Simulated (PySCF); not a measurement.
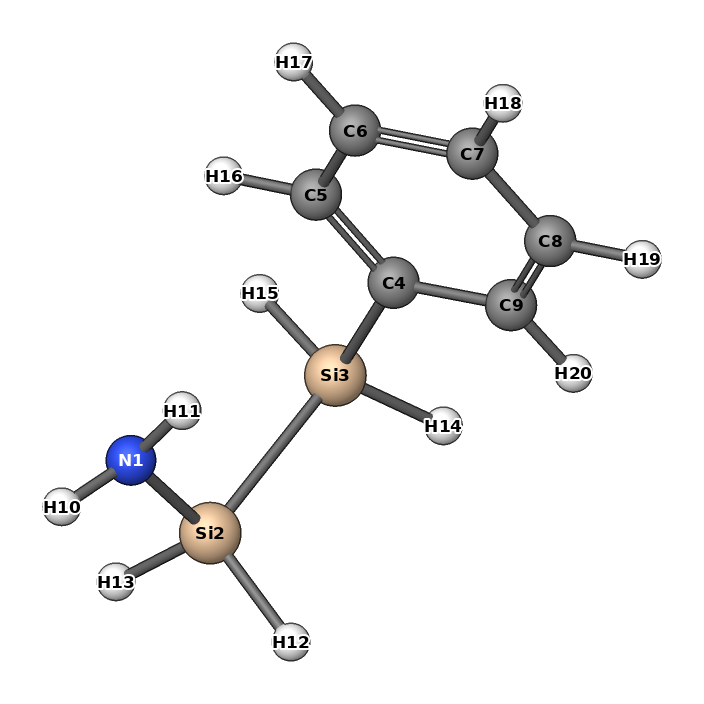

The questions are on IAO charges. The geometry was computed by an optimisation with PBE0-D3(BJ)/def2-SVP. No frequency run is at hand to confirm it as a minimum. Level of theory: PBE0/pcSseg-1, gas phase (PySCF 2.14.0).

Question: Which atom carries the highest charge (most positive or least negative)?

Answer: Si2 (0.60 e).

Question: And the lowest?

Answer: N1 (−0.83 e).

Give the IAO charges atom by atom.

```tsv
atom	value (e)
N1	−0.83
Si2	0.60
Si3	0.43
C4	−0.27
C5	−0.15
C6	−0.15
C7	−0.15
C8	−0.15
C9	−0.14
H10	0.26
H11	0.26
H12	−0.15
H13	−0.12
H14	−0.10
H15	−0.10
H16	0.15
H17	0.15
H18	0.15
H19	0.15
H20	0.15
```

Run time: the PBE0/pcSseg-1 NMR shielding run behind this (20 atoms in its input) needed 45 s (wall time) on one thread of Arm Neoverse V1, with a peak memory of 1 GiB. The host was shared, so the time is rough.
